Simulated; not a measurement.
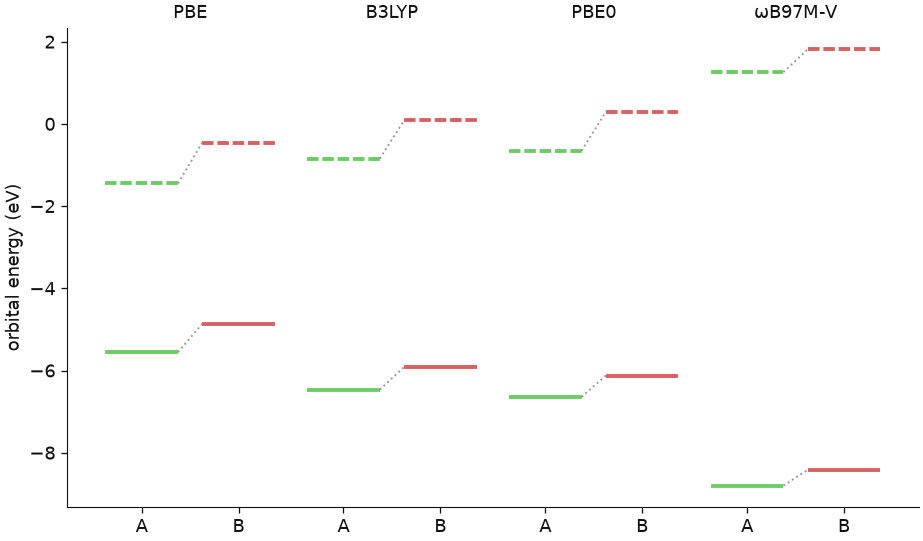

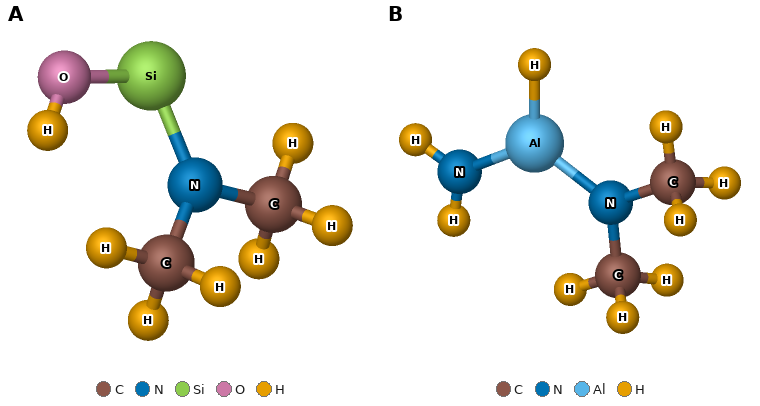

One change: A, C₂H₇NOSi (SMILES CN(C)[Si]O), becomes B, C₂H₉AlN₂ (SMILES C[N](C)[AlH][NH2]). SiHO (bound through Si) on N is replaced by AlNH₃ (bound through Al). HOMO (solid) and LUMO (dashed) computed in def2-TZVPP at PBE0-D4/def2-TZVP geometries, both minima by their frequencies, gas phase. Empty levels above zero depend strongly on the basis.

> What does the change do to HOMO and LUMO?

PBE: the HOMO rises by 0.69 eV, the LUMO rises by 0.99 eV, and the separation goes from 4.11 to 4.41 eV. B3LYP: the HOMO rises by 0.55 eV, the LUMO rises by 0.93 eV, and the separation goes from 5.62 to 6.00 eV. PBE0: the HOMO rises by 0.52 eV, the LUMO rises by 0.95 eV, and the separation goes from 5.99 to 6.42 eV. ωB97M-V: the HOMO rises by 0.38 eV, the LUMO rises by 0.55 eV, and the separation goes from 10.06 to 10.23 eV.

> Do the functionals agree on the effect?

They agree on the direction for both levels; the HOMO shift lies between 0.38 and 0.69 eV and the LUMO shift between 0.55 and 0.99 eV, while the separations themselves differ by up to 6.0 eV between functionals.

Note: one conformer of each flexible molecule.
